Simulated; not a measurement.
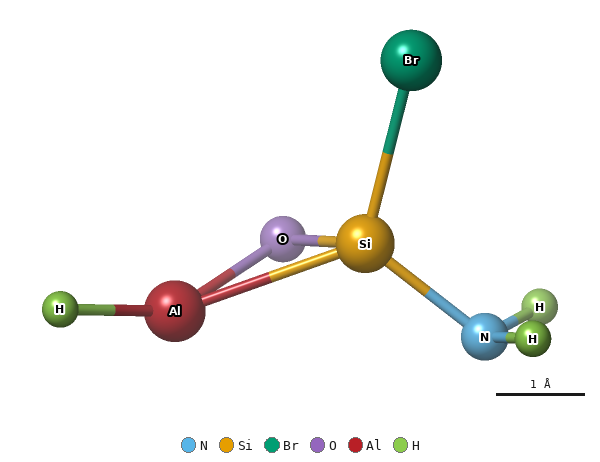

Figure 1. The input geometry (ball-and-stick view, seen at a tilt). Sticks mark near contacts.

## Geometry relaxation, with input and output: AlSiNH$_{3}$BrO (part 1 of 2)

System: AlSiNH$_{3}$BrO, SMILES N[Si]1(Br)[O][AlH]1.
Method: RKS r2SCAN-D4/def2-SVP.

It belongs to a series of runs on one base structure; here: end point A relaxed.

Output:
```
The last accepted step is kept in [file] (removed where the run ends without a failure and the disk answers)
Engine: dft, x86_64-unknown-linux-gnu
Functional definition: r2SCAN
  parameter k0 = 0.174
  parameter k1 = 0.065
  parameter a1 = 4.9479
  exchange = r2scan_x(k0 = k0, k1 = k1, a1 = a1)
  correlation = r2scan_c
1223 factors; their error is unknown
mean field evaluation 1: about -88077.1640 eV, gradient 7.8e1 eV
mean field evaluation 2: about -87945.5614 eV, gradient 2.1e2 eV
mean field evaluation 4: about -88087.6103 eV, gradient 3.1e1 eV
mean field evaluation 8: about -88089.5770 eV, gradient 2.2e-1 eV
mean field evaluation 16: about -88089.4633 eV, gradient 4.8e-4 eV
mean field -88089.46328642 eV, -3237.2280665932 hartree, gradient 7.3e-5 eV, S^2 0.000000; 0 other end points of the search recorded, 0 dependent functions left out
the calculation of the forces begins
reference -88089.46329810 eV, -3237.2280670225 hartree; 40, 40 occupied and 71, 71 virtual orbitals, 1223 factors
relax step   1: F+E_penalty+E_count = -88089.51696608 eV  Δ(F+E_penalty+E_count) = +0.000e0 eV  max|allowed force component| = 1.926e0 eV/Å  Δτ_max = 0.0000 Å  (29 SCF iters, accepted)
these checks for a lower state are left out or cut short: starts, cluster_reference, orbital_swaps, neighbouring_geometries, increment
1223 factors; their error is unknown
mean field -88090.02056915 eV, -3237.2485463557 hartree, gradient 2.0e-5 eV, S^2 0.000000; 0 other end points of the search recorded, 0 dependent functions left out
[... from here on the field's lines of each further geometry are left out, up to the last ...]
relax step   2: F+E_penalty+E_count = -88090.07399922 eV  Δ(F+E_penalty+E_count) = -5.570e-1 eV  max|allowed force component| = 1.159e0 eV/Å  Δτ_max = 0.1949 Å  (31 SCF iters, accepted)
relax step   3: F+E_penalty+E_count = -88090.32939027 eV  Δ(F+E_penalty+E_count) = -2.554e-1 eV  max|allowed force component| = 6.593e-1 eV/Å  Δτ_max = 0.1965 Å  (31 SCF iters, accepted)
relax step   4: F+E_penalty+E_count = -88090.40499574 eV  Δ(F+E_penalty+E_count) = -7.561e-2 eV  max|allowed force component| = 5.188e-1 eV/Å  Δτ_max = 0.1408 Å  (29 SCF iters, accepted)
relax step   5: F+E_penalty+E_count = -88090.40404258 eV  Δ(F+E_penalty+E_count) = +9.532e-4 eV  max|allowed force component| = 5.053e-1 eV/Å  Δτ_max = 0.1183 Å  (30 SCF iters, rejected (line search))
relax step   6: F+E_penalty+E_count = -88090.43014208 eV  Δ(F+E_penalty+E_count) = -2.515e-2 eV  max|allowed force component| = 6.363e-2 eV/Å  Δτ_max = 0.0577 Å  (30 SCF iters, accepted)
relax step   7: F+E_penalty+E_count = -88090.43416110 eV  Δ(F+E_penalty+E_count) = -4.019e-3 eV  max|allowed force component| = 9.114e-2 eV/Å  Δτ_max = 0.0430 Å  (30 SCF iters, accepted)
relax step   8: F+E_penalty+E_count = -88090.42953105 eV  Δ(F+E_penalty+E_count) = +4.630e-3 eV  max|allowed force component| = 4.402e-1 eV/Å  Δτ_max = 0.1406 Å  (30 SCF iters, rejected (line search))
relax step   9: F+E_penalty+E_count = -88090.43753740 eV  Δ(F+E_penalty+E_count) = -3.376e-3 eV  max|allowed force component| = 1.053e-1 eV/Å  Δτ_max = 0.0678 Å  (29 SCF iters, accepted)
relax step  10: F+E_penalty+E_count = -88090.43725450 eV  Δ(F+E_penalty+E_count) = +2.829e-4 eV  max|allowed force component| = 4.344e-1 eV/Å  Δτ_max = 0.0741 Å  (29 SCF iters, rejected (line search))
relax step  11: F+E_penalty+E_count = -88090.43924320 eV  Δ(F+E_penalty+E_count) = -1.706e-3 eV  max|allowed force component| = 3.468e-2 eV/Å  Δτ_max = 0.0362 Å  (30 SCF iters, accepted)
relax step  12: F+E_penalty+E_count = -88090.44116859 eV  Δ(F+E_penalty+E_count) = -1.925e-3 eV  max|allowed force component| = 3.743e-2 eV/Å  Δτ_max = 0.0366 Å  (31 SCF iters, accepted)
relax step  13: F+E_penalty+E_count = -88090.44434734 eV  Δ(F+E_penalty+E_count) = -3.179e-3 eV  max|allowed force component| = 1.519e-1 eV/Å  Δτ_max = 0.0554 Å  (29 SCF iters, accepted)
relax step  14: F+E_penalty+E_count = -88090.44997350 eV  Δ(F+E_penalty+E_count) = -5.626e-3 eV  max|allowed force component| = 2.488e-1 eV/Å  Δτ_max = 0.0830 Å  (29 SCF iters, accepted)
relax step  15: F+E_penalty+E_count = -88090.45469759 eV  Δ(F+E_penalty+E_count) = -4.724e-3 eV  max|allowed force component| = 6.858e-1 eV/Å  Δτ_max = 0.1223 Å  (29 SCF iters, accepted)
relax step  16: F+E_penalty+E_count = -88090.47146561 eV  Δ(F+E_penalty+E_count) = -1.677e-2 eV  max|allowed force component| = 4.120e-1 eV/Å  Δτ_max = 0.1087 Å  (29 SCF iters, accepted)
relax step  17: F+E_penalty+E_count = -88090.47839324 eV  Δ(F+E_penalty+E_count) = -6.928e-3 eV  max|allowed force component| = 9.172e-1 eV/Å  Δτ_max = 0.1969 Å  (31 SCF iters, accepted)
relax step  18: F+E_penalty+E_count = -88090.50122284 eV  Δ(F+E_penalty+E_count) = -2.283e-2 eV  max|allowed force component| = 3.500e-1 eV/Å  Δτ_max = 0.1999 Å  (35 SCF iters, accepted)
relax step  19: F+E_penalty+E_count = -88090.49597881 eV  Δ(F+E_penalty+E_count) = +5.244e-3 eV  max|allowed force component| = 3.962e-1 eV/Å  Δτ_max = 0.2000 Å  (37 SCF iters, rejected (line search))
relax step  20: F+E_penalty+E_count = -88090.53915977 eV  Δ(F+E_penalty+E_count) = -3.794e-2 eV  max|allowed force component| = 2.192e-1 eV/Å  Δτ_max = 0.0973 Å  (31 SCF iters, accepted)
relax step  21: F+E_penalty+E_count = -88090.55065670 eV  Δ(F+E_penalty+E_count) = -1.150e-2 eV  max|allowed force component| = 1.204e-1 eV/Å  Δτ_max = 0.0995 Å  (30 SCF iters, accepted)
relax step  22: F+E_penalty+E_count = -88090.55335623 eV  Δ(F+E_penalty+E_count) = -2.700e-3 eV  max|allowed force component| = 3.207e-1 eV/Å  Δτ_max = 0.0749 Å  (30 SCF iters, accepted)
relax step  23: F+E_penalty+E_count = -88090.55612937 eV  Δ(F+E_penalty+E_count) = -2.773e-3 eV  max|allowed force component| = 6.486e-2 eV/Å  Δτ_max = 0.0429 Å  (30 SCF iters, accepted)
relax step  24: F+E_penalty+E_count = -88090.55773712 eV  Δ(F+E_penalty+E_count) = -1.608e-3 eV  max|allowed force component| = 7.324e-2 eV/Å  Δτ_max = 0.0738 Å  (31 SCF iters, accepted)
relax step  25: F+E_penalty+E_count = -88090.55811264 eV  Δ(F+E_penalty+E_count) = -3.755e-4 eV  max|allowed force component| = 3.134e-2 eV/Å  Δτ_max = 0.0144 Å  (31 SCF iters, accepted)
the calculation of the forces begins
reference -88090.50505219 eV, -3237.2663507791 hartree; 40, 40 occupied and 71, 71 virtual orbitals, 1223 factors
relax step  26: F+E_penalty+E_count = -88090.55821421 eV  Δ(F+E_penalty+E_count) = -1.016e-4 eV  max|allowed force component| = 1.251e-2 eV/Å  Δτ_max = 0.0056 Å  (32 SCF iters, accepted)
```

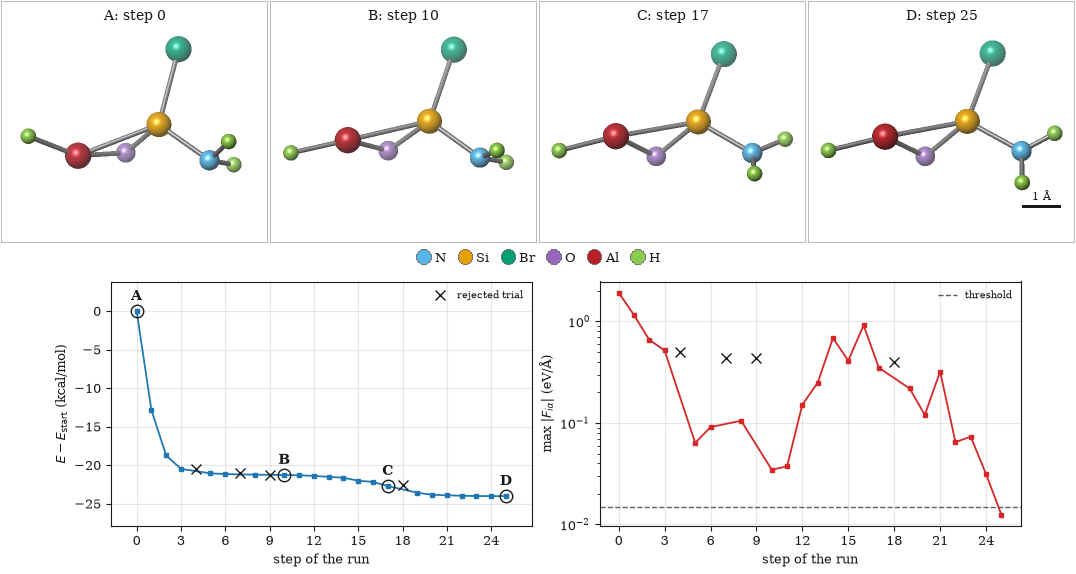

Figure 2. Frames of the relaxation (ball-and-stick view, seen at a tilt) above the curves, on which the letters mark them (the first geometry is step 0 here and step 1 in the log).

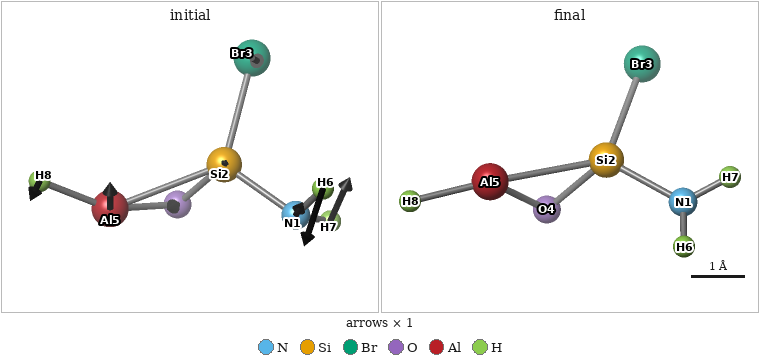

Figure 3. Before (left) and after (right) the relaxation, at one scale (ball-and-stick view, seen at a tilt). The black arrows give the displacements, at true length. Over 25 geometry steps the energy falls by 24.0 kcal/mol. The largest force component goes from 1.9 to 0.013 eV/Å. The line search rejected the trial steps at points 4, 7, 9, 18 (counted from 0) and went back. The atom that moves furthest after the best rigid fit is H6 (1.23 Å). By element the largest moves are H 1.23 Å, Al 0.60 Å, Br 0.48 Å, O 0.40 Å, N 0.34 Å, Si 0.11 Å. Distances before and after: O4–Al5 1.842 → 1.773 Å, N1–H6 1.069 → 1.015 Å, N1–Si2 1.744 → 1.707 Å, Si2–Al5 2.333 → 2.302 Å. Among the angles that change: Si2–Al5–H8 133.0° → 175.2°, O4–Al5–H8 152.1° → 128.5°, N1–Si2–Al5 121.2° → 133.9°. (Atoms are counted from 1 in the order of the input.)

```
1223 factors; their error is unknown
mean field -88090.50504035 eV, -3237.2663503440 hartree, gradient 1.3e-5 eV, S^2 0.000000; 1 other end points of the search recorded, 0 dependent functions left out
the calculation of the forces begins
reference -88090.50505219 eV, -3237.2663507791 hartree; 40, 40 occupied and 71, 71 virtual orbitals, 1223 factors
Total energy: -88090.55822605 eV, -3237.2683048824 hartree
Atom 0 at    -0.497413     0.711922     1.415863 Å, force     0.009700    -0.004850    -0.004481 eV/Å
Atom 1 at     0.383766    -0.077669     0.184843 Å, force    -0.001807    -0.001946     0.011381 eV/Å
Atom 2 at     2.137594    -0.955563     1.282124 Å, force    -0.012511     0.005273    -0.007793 eV/Å
Atom 3 at    -0.506201    -1.190606    -0.724425 Å, force    -0.000358    -0.003585     0.008562 eV/Å
Atom 4 at     0.125229    -0.261299    -2.095528 Å, force     0.005738     0.006680    -0.008055 eV/Å
Atom 5 at    -1.329318     1.257368     1.214549 Å, force     0.002916    -0.001933     0.002807 eV/Å
Atom 6 at    -0.078984     0.940304     2.311270 Å, force    -0.003624     0.001667    -0.003929 eV/Å
Atom 7 at    -0.142573    -0.481556    -3.644396 Å, force    -0.000054    -0.001305     0.001508 eV/Å
Dipole moment:    -0.232454     0.539075    -0.146071 e Å
```

Trajectory as extended XYZ (Å, eV, eV/Å), 26 frames, from step=1 to step=26:
```
8
Properties=species:S:1:pos:R:3:forces:R:3 step=1 energy=-88089.51697
N    -0.7414    0.8291    1.2213    1.1648   1.2983   0.3057
Si    0.3038   -0.0294    0.1208   -0.8055   1.0574  -0.8533
Br    2.3100   -0.5136    0.9475    0.5702  -0.1094   0.3746
O    -0.3860   -1.4750   -0.4051   -0.6439  -0.5988  -1.7114
Al   -0.4108   -0.5992   -2.0257    1.4689   0.7233   1.9261
H    -0.2775    1.7498    1.5056   -0.9143  -1.4827  -0.3628
H    -0.8865    0.2890    2.0682   -0.1598  -0.0361   0.5532
H     0.1805   -0.3078   -3.4883   -0.6804  -0.8521  -0.2321
8
Properties=species:S:1:pos:R:3:forces:R:3 step=2 energy=-88090.07400
N    -0.7350    0.8214    1.2635    0.6229   0.2801   0.0452
Si    0.2896   -0.0075    0.1235   -0.3011   0.3863   0.2056
Br    2.3165   -0.5155    0.9842    0.0925  -0.0029   0.1129
O    -0.4057   -1.4447   -0.4762   -0.1819   0.2913  -1.1591
Al   -0.2807   -0.4742   -2.0105    0.8348  -0.0622   0.2827
H    -0.3102    1.7290    1.5282   -0.4052  -0.4921  -0.0670
H    -0.8807    0.2872    2.1208   -0.0764   0.0367   0.1901
H     0.0982   -0.4528   -3.5893   -0.5857  -0.4373   0.3897
8
Properties=species:S:1:pos:R:3:forces:R:3 step=3 energy=-88090.32939
N    -0.7234    0.8115    1.2990    0.2534  -0.2983  -0.0942
Si    0.2993    0.0077    0.1471   -0.2422  -0.0326   0.1272
Br    2.3251   -0.5180    1.0283   -0.0764  -0.0461   0.0563
O    -0.4270   -1.3796   -0.5676    0.2610   0.5911  -0.3718
Al   -0.1112   -0.3935   -2.0314    0.1719  -0.2953  -0.4606
H    -0.3456    1.7198    1.5633   -0.0784   0.1195   0.0766
H    -0.8932    0.2815    2.1570   -0.0444   0.0319   0.0072
H    -0.0318   -0.5864   -3.6513   -0.2448  -0.0702   0.6593
8
Properties=species:S:1:pos:R:3:forces:R:3 step=4 energy=-88090.40500
N    -0.7120    0.8022    1.3107    0.2036  -0.0002  -0.1440
Si    0.3236    0.0547    0.1375   -0.1613  -0.3013   0.1671
Br    2.2948   -0.5557    1.0899   -0.0322   0.0111  -0.0103
O    -0.3758   -1.3192   -0.6216    0.2105   0.5188  -0.1144
Al   -0.0267   -0.3524   -2.0695   -0.0829  -0.3034  -0.3650
H    -0.3841    1.7281    1.5903   -0.1169  -0.0215   0.0241
H    -0.8840    0.2575    2.1586    0.0008  -0.0012  -0.0436
H    -0.1435   -0.6723   -3.6516   -0.0217   0.0976   0.4861
8
Properties=species:S:1:pos:R:3:forces:R:3 step=5 energy=-88090.40404 accepted=F
N    -0.6887    0.7946    1.3016   -0.1438  -0.3602   0.1337
Si    0.3290    0.0213    0.1500    0.3042   0.3893  -0.3873
Br    2.2912   -0.5947    1.1088   -0.0364  -0.0761   0.0489
O    -0.3676   -1.3116   -0.6315   -0.2121  -0.4750   0.1492
Al   -0.0210   -0.3954   -2.0799    0.2083   0.4748   0.5053
H    -0.4807    1.7603    1.5301    0.0564   0.1721  -0.0324
H    -0.8123    0.2742    2.1724   -0.0604   0.0620   0.0233
H    -0.1579   -0.6058   -3.6071   -0.1162  -0.1869  -0.4408
8
Properties=species:S:1:pos:R:3:forces:R:3 step=6 energy=-88090.43014
N    -0.6972    0.7954    1.3011    0.0516   0.0351   0.0018
Si    0.3409    0.0492    0.1408    0.0480  -0.0297  -0.0237
Br    2.2942   -0.5844    1.1087   -0.0164  -0.0106   0.0076
O    -0.3576   -1.3005   -0.6322    0.0082   0.0309   0.0344
Al   -0.0124   -0.3570   -2.0769    0.0208   0.0427   0.0153
H    -0.4348    1.7449    1.5684   -0.0590  -0.0636  -0.0313
H    -0.8640    0.2560    2.1526   -0.0160   0.0082  -0.0080
H    -0.1769   -0.6607   -3.6182   -0.0373  -0.0130   0.0039
8
Properties=species:S:1:pos:R:3:forces:R:3 step=7 energy=-88090.43416
N    -0.6937    0.7915    1.2889    0.0324  -0.0138   0.0381
Si    0.3625    0.0455    0.1476    0.0911  -0.0173  -0.0434
Br    2.3025   -0.6094    1.1275   -0.0371   0.0185   0.0128
O    -0.3298   -1.3003   -0.6310   -0.0381  -0.0342   0.0313
Al   -0.0023   -0.3480   -2.0714    0.0143   0.0525   0.0076
H    -0.4642    1.7509    1.5437   -0.0288  -0.0065  -0.0220
H    -0.8668    0.2610    2.1445   -0.0163   0.0095   0.0011
H    -0.2162   -0.6483   -3.6055   -0.0175  -0.0087  -0.0255
```

The r2SCAN-D4/def2-SVP relaxation behind this (8 atoms in its input) took 80 s (wall time) on 2 threads of Intel Xeon Platinum 8488C (Sapphire Rapids), with a peak memory of 0.22 GiB. The command was `dft run input.yaml --threads 2 --pin off --max-ram 3072MiB --backend cpu --events-out ev --progress --plain --runs-dir out`. The host was shared with other jobs. The program was a development build.
